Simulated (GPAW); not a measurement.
# Collinear magnetic orders of Co2 Ru4 Co2 0001 with GPAW

A self-consistent run ends on one state, which hangs on the start. Several orders of Co2 Ru4 Co2 0001 are started in GPAW and their energies compared.

Method: PBE; plane waves with GPAW's PAW setups, scalar-relativistic, in GPAW 26.7.0.

### 1. The starting structure

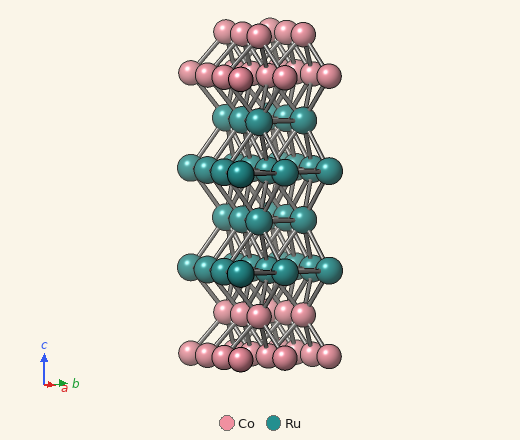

The starting structure, seen from the side, with the c axis up (cobalt pink, ruthenium teal). 3×2×1 cells are drawn. Bonds to atoms that aren't drawn are left out. Some periodic images of atoms are drawn too.

The cell holds 8 atoms: 4 Co and 4 Ru. Its edges and angles: a = 2.706 Å, b = 2.706 Å, c = 25.830 Å, α = 90.0°, β = 90.0°, γ = 120.0°. ideal sites on the substrate's mesh, layer spacings from atomic volumes, unrelaxed, 12 A of vacuum. Vacuum lies along c.

### 2. Run 1 (ferro ++++)

The parallel start comes first: it fits the smallest cell, keeps the most symmetry and shows whether parallel moments form.

File order1.py:

```python
import json
import numpy as np
from ase import Atoms
from ase.parallel import paropen, parprint
from gpaw import GPAW

atoms = Atoms(['Co', 'Co', 'Ru', 'Ru', 'Ru', 'Ru', 'Co', 'Co'],
    cell=[[2.706, 0.0, 0.0],
         [-1.353, 2.343465, 0.0],
         [0.0, 0.0, 25.8297]],
    scaled_positions=[[0.0, 0.0, 0.232291],
         [0.333333, 0.666667, 0.300057],
         [0.0, 0.0, 0.375456],
         [0.333333, 0.666667, 0.458485],
         [0.0, 0.0, 0.541515],
         [0.333333, 0.666667, 0.624544],
         [0.0, 0.0, 0.699943],
         [0.333333, 0.666667, 0.767709]],
    pbc=True,
    magmoms=[1.8, 1.8, 0.0, 0.0, 0.0, 0.0, 1.8, 1.8])
atoms.calc = GPAW(mode={'name': 'pw', 'ecut': 450},
    xc='PBE',
    kpts={'size': (20, 20, 1), 'gamma': True},
    occupations={'name': 'fermi-dirac', 'width': 0.05},
    convergence={'density': 1e-05, 'energy': 1e-05},
    maxiter=250,
    mixer={'name': 'pulay', 'beta': 0.03, 'nmaxold': 8, 'weight': 100},
    symmetry={'tolerance': 1e-4},
    txt='order1.txt')
e = atoms.get_potential_energy(force_consistent=True)
res = {'free_energy': e, 'energy_sigma0': atoms.get_potential_energy(), 'fermi_energy': atoms.calc.get_fermi_level()}
res['moments'] = atoms.get_magnetic_moments().tolist()
res['total'] = atoms.get_magnetic_moment()
parprint('site moments (muB):', np.round(res['moments'], 3))
parprint(f"total moment: {res['total']:.3f} muB")
parprint(f'free energy: {e:.6f} eV')
atoms.calc.write('order1.gpw')
with paropen('results.json', 'w') as f:
    json.dump(res, f)
```

Run with:

```bash
$ OMP_NUM_THREADS=1 mpirun -n 4 gpaw python order1.py > order1.log
```

Numbers of over 12 decimals in the logs are rounded to 6 here.

Output:

```text
site moments (muB): [ 1.851  1.484 -0.029 -0.021 -0.021 -0.029  1.484  1.851]
total moment: 6.432 muB
free energy: -67.552954 eV

--- order1.txt ---
Input parameters:
  mode=PW(ecut=450),
  convergence={'density': 1e-05, 'energy': 1e-05},
  kpts=MonkhorstPack(size=(20, 20, 1), gamma=True),
  maxiter=250,
  mixer=Pulay(name='pulay', nmaxold=8, beta=0.03, weight=100, sigma=0.015, g_ss=None),
  occupations=Occupations(name='fermi-dirac', width=0.05),
  symmetry=Symmetry(tolerance=0.0001),
  xc=XC(name='PBE')

Diagonalizing LCAO Hamiltonian
Converting LCAO to pw mode

        Co

       Co
        Ru

       Ru
        Ru

       Ru
        Co

       Co

Atoms  # Å, Bohr magnetons
|   | symbol |         x |        y |         z |    initial magnetic moments |
|---|--------|-----------|----------|-----------|-----------------------------|
| 0 |     Co |  0.000000 | 0.000000 |  6.000007 | ( 0.0000,  0.0000,  1.8000) |
| 1 |     Co | -0.000001 | 1.562311 |  7.750382 | ( 0.0000,  0.0000,  1.8000) |
| 2 |     Ru |  0.000000 | 0.000000 |  9.697916 | ( 0.0000,  0.0000,  0.0000) |
| 3 |     Ru | -0.000001 | 1.562311 | 11.842530 | ( 0.0000,  0.0000,  0.0000) |
| 4 |     Ru |  0.000000 | 0.000000 | 13.987170 | ( 0.0000,  0.0000,  0.0000) |
| 5 |     Ru | -0.000001 | 1.562311 | 16.131784 | ( 0.0000,  0.0000,  0.0000) |
| 6 |     Co |  0.000000 | 0.000000 | 18.079318 | ( 0.0000,  0.0000,  1.8000) |
| 7 |     Co | -0.000001 | 1.562311 | 19.829693 | ( 0.0000,  0.0000,  1.8000) |

Unit cell  # Å
| periodic |         x |        y |         z |   lengths |     angles |
|----------|-----------|----------|-----------|-----------|------------|
|      yes |  2.706000 | 0.000000 |  0.000000 |  2.706000 |  90.000000 |
|      yes | -1.353000 | 2.343465 |  0.000000 |  2.706000 |  90.000000 |
|      yes |  0.000000 | 0.000000 | 25.829700 | 25.829700 | 119.999997 |

Number of symmetries: 6

BZ-sampling:
  Number of BZ points: 400
  Number of IBZ points: 44

  Monkhorst-Pack size: [20, 20, 1]
  Monkhorst-Pack shift: [0.025, 0.025, 0.0]

K-points  # in reciprocal-cell coordinates
|     |                                coordinates |     weight |
|-----|--------------------------------------------|------------|
|   0 | ( -0.00000000,  -0.00000000,   0.00000000) | 0.00250000 |
|   1 | (  0.05000000,  -0.00000000,   0.00000000) | 0.01500000 |
|   2 | (  0.10000000,  -0.05000000,   0.00000000) | 0.01500000 |
|   3 | (  0.10000000,  -0.00000000,   0.00000000) | 0.01500000 |
|   4 | (  0.15000000,  -0.05000000,   0.00000000) | 0.03000000 |
|   5 | (  0.15000000,  -0.00000000,   0.00000000) | 0.01500000 |
|   6 | (  0.20000000,  -0.10000000,   0.00000000) | 0.01500000 |
|   7 | (  0.20000000,  -0.05000000,   0.00000000) | 0.03000000 |
|   8 | (  0.20000000,  -0.00000000,   0.00000000) | 0.01500000 |
|   9 | (  0.25000000,  -0.10000000,   0.00000000) | 0.03000000 |
| ... |                                            |            |
|  43 | (  0.50000000,   0.50000000,   0.00000000) | 0.00750000 |

Plane wave coefficients: 3593
Cutoff: 450.000000 eV

Spin-components: 2 (collinear spins)
Bands:           69
Projectors:      48
Spin-degeneracy: 1
Datatype:        complex128

Parallelization:
  kpt:    4
  domain: 1
  band:   1

Density:
  Valence electrons: 100.0
  Components: 2
  Grid points: [ 14  14 128]
  Charge: 0.0  # |e|

Potential:
  Grid points: [ 14  14 128]

species:
  Co:
    name:    Cobalt
    Z:       27.0
    valence: 9
    core:    18
    charge:  0.0  # [|e|]
    compensation charges:
      type: gauss
      rc: 0.32  # [Å]
      lmax: 2
    cutoffs:
      filter: 1.87  # [Å]
      core: 2.55  # [Å]
    projectors
    | kind |    occ | energy [eV] | rcut [Å] |
    |------|--------|-------------|----------|
    |   4s |  2.000 |      -5.469 |    1.005 |
    |   4p |  0.000 |      -1.277 |    1.058 |
    |   3d |  7.000 |      -8.205 |    1.005 |
    |    s |        |      21.742 |    1.005 |
    |    p |        |      25.934 |    1.058 |
    |    d |        |      19.007 |    1.005 |

    Using partial waves for Co as LCAO basis

  Ru:
    name:    Ruthenium
    Z:       44.0
    valence: 16
    core:    28
    charge:  0.0  # [|e|]
    compensation charges:
      type: gauss
      rc: 0.39  # [Å]
      lmax: 2
    cutoffs:
      filter: 2.16  # [Å]
      core: 1.30  # [Å]
    projectors
    | kind |    occ | energy [eV] | rcut [Å] |
    |------|--------|-------------|----------|
    |   4s |  2.000 |     -76.316 |    1.281 |
    |   5s |  1.000 |      -4.236 |    1.281 |
    |   4p |  6.000 |     -46.423 |    1.286 |
    |   5p |  0.000 |      -0.913 |    1.286 |
    |   4d |  7.000 |      -5.203 |    1.254 |
    |    d |        |      22.008 |    1.254 |

    Using partial waves for Ru as LCAO basis

Reference energy: -644591.339554  # eV

eigensolver:
  PPCG
  Converge bands: occupied
  niter=2

density mixing:
  Pulay-Mixer
  Linear mixing parameters: 0.03
  Old densities: 8
  Fourier metric: weight=100, sigma=0.015

occupation numbers:
  Fermi-Dirac:
    width: 0.0500  # eV

poisson solver:
  ecut: 3600.000000  # eV

xc functional:
  name: PBE with 2 nearest neighbor stencil

convergence criteria:
- Maximum integral of absolute [dens]ity change: 1e-05 electrons / valence electron
- Maximum [total energy] change in last 3 cyles: 1e-05 eV / valence electron
- Maximum integral of absolute [eigenst]ate change: 4e-08 eV^2 / valence electron
maximum number of iterations: 250

SCF iterations
|iter     |      energy | eigst |  dens |  magmom |
|---------|-------------|-------|-------|---------|
|iter:   1|       0s |  -81.389201 | +0.29 |       |  +7.2107|
|iter:   2|       7s | -123.832920 | -0.22 | -0.64 |  +7.0283|
|iter:   3|      14s |  -71.468717 | -0.82 | -0.51 |  +6.9903|
|iter:   4|      21s |  -70.712711 | -2.20 | -1.02 |  +6.9608|
|iter:   5|      29s |  -69.519121 | -2.00 | -1.05 |  +6.8727|
|iter:   6|      36s |  -69.413076 | -2.55 | -1.14 |  +6.8406|
|iter:   7|      43s |  -67.969782 | -1.45 | -1.11 |  +6.6575|
|iter:   8|      50s |  -67.641516 | -2.08 | -1.36 |  +6.5936|
|iter:   9|      57s |  -67.618881 | -3.17 | -1.46 |  +6.5873|
|iter:  10|      64s |  -67.446658 | -2.11 | -1.48 |  +6.5015|
[... 32 iterations left out ...]
|iter:  43|     278s |  -67.523389c| -7.63c| -4.31 |  +6.4314|
|iter:  44|     282s |  -67.523390c| -8.25c| -4.55 |  +6.4316|
|iter:  45|     285s |  -67.523390c| -8.58c| -4.59 |  +6.4318|
|iter:  46|     288s |  -67.523390c| -8.18c| -4.63 |  +6.4319|
|iter:  47|     292s |  -67.523390c| -8.77c| -4.66 |  +6.4321|
|iter:  48|     295s |  -67.523390c| -8.92c| -4.74 |  +6.4321|
|iter:  49|     299s |  -67.523390c| -9.12c| -4.79 |  +6.4322|
|iter:  50|     302s |  -67.523390c| -9.01c| -4.87 |  +6.4322|
|iter:  51|     306s |  -67.523390c| -9.01c| -4.98 |  +6.4323|
|iter:  52|     309s |  -67.523390c| -9.21c| -5.11c|  +6.4324|

Converged in 52 steps
Energy contributions relative to reference atoms: (reference = -644591.339554)

Energy contributions:
  Kinetic:          22.852543
  Coulomb:         -31.995044
  Zero:              0.229005
  External:          0.000000
  Xc:              -58.580331
  Entropy:          -0.059128
  Spinorbit:         0.000000
  ----------------------------
  Free energy:     -67.552954
  Extrapolated:    -67.523390

dipole moment: (-27.262322, -22.980663, -0.000053)  # |e|*Ang

Total magnetic moment: (0.000000, 0.000000, 6.432407)

Local magnetic moments
|        x |        y |         z |
|----------|----------|-----------|
| 0.000000 | 0.000000 |  1.851455 |  # Co   0
| 0.000000 | 0.000000 |  1.483775 |  # Co   1
| 0.000000 | 0.000000 | -0.029309 |  # Ru   2
| 0.000000 | 0.000000 | -0.020737 |  # Ru   3
| 0.000000 | 0.000000 | -0.020734 |  # Ru   4
| 0.000000 | 0.000000 | -0.029314 |  # Ru   5
| 0.000000 | 0.000000 |  1.483774 |  # Co   6
| 0.000000 | 0.000000 |  1.851454 |  # Co   7

Fermi level: 5.566
Eigenvalues  # (at kpt = [-0.000, -0.000, 0.000])
| band index |      eig [eV] | occ [0-1] |      eig [eV] | occ [0-1] |
|------------|---------------|-----------|---------------|-----------|
|          0 |       -67.538 |     1.000 |       -67.553 |     1.000 |
|        ... |               |           |               |           |
|         46 |         3.761 |     1.000 |         5.263 |     0.998 |
|         47 |         3.857 |     1.000 |         5.263 |     0.998 |
|         48 |         3.857 |     1.000 |         5.297 |     0.995 |
|         49 |         3.944 |     1.000 |         5.302 |     0.995 |
|         50 |         4.534 |     1.000 |         5.478 |     0.853 |
|         51 |         4.534 |     1.000 |         5.637 |     0.194 |
|         52 |         4.683 |     1.000 |         5.637 |     0.194 |
|         53 |         4.683 |     1.000 |         6.069 |     0.000 |
|         54 |         5.029 |     1.000 |         6.069 |     0.000 |
|         55 |         5.029 |     1.000 |         6.359 |     0.000 |
|         56 |         5.195 |     0.999 |         6.359 |     0.000 |
|         57 |         5.784 |     0.013 |         6.446 |     0.000 |
|         58 |         5.784 |     0.013 |         6.446 |     0.000 |
|         59 |         6.412 |     0.000 |         6.615 |     0.000 |
|         60 |         6.412 |     0.000 |         6.616 |     0.000 |
|         61 |         6.549 |     0.000 |         6.652 |     0.000 |
|        ... |               |           |               |           |
|         68 |        14.412 |     0.000 |        14.599 |     0.000 |

No gap
No difference between direct/indirect transitions
```

It took 5.4 min on 4 MPI ranks of Arm Neoverse V2, shared host; peak memory 1.3 GiB; 22 min of CPU time.

Spin moment in the augmentation sphere by atom:

```csv
atom,spin moment in the augmentation sphere (μB)
Co1,1.85
Co2,1.48
Ru3,-0.03
Ru4,-0.02
Ru5,-0.02
Ru6,-0.03
Co7,1.48
Co8,1.85
```

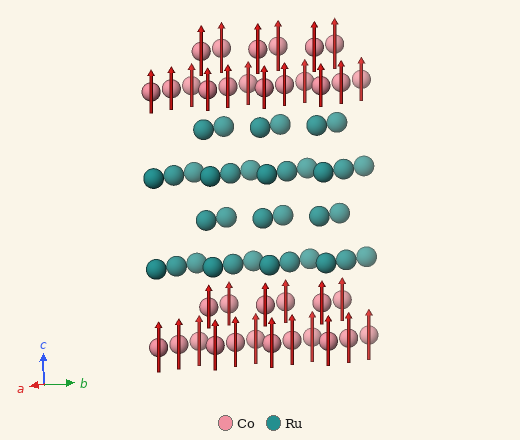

Spin moment in the augmentation sphere as arrows, the longest 1.85 μB. Up and down stand for the sign. Arrows give size and sign along the axis of quantisation, drawn up and down the page. 2×3×1 cells are drawn. Some periodic images of atoms are drawn too.

This step gave:

| Item | Value |
| --- | --- |
| magnetization | 6.432 μB |
| final state | ferromagnetic |

After 52 cycles the largest moment stands at 1.85 μB.

(Part 1 of 2 ends here.)

[Logs and program files are shortened in this print: banners, set-up blocks, solver, clock and traceback lines can be left out without a mark of their own.]

[Logs are printed without paths, hosts, clocks, repeated set-up lines and the standing remarks that a program may print on its own settings, such as how far it seeks lower states.]

[Hosts, paths, dates, database ids (printed as entryN), source tags and the programs' standing remarks are cut or masked in the printed files.]

[Where a cell is said to come from a database of computed structures, the database is the Materials Project.]
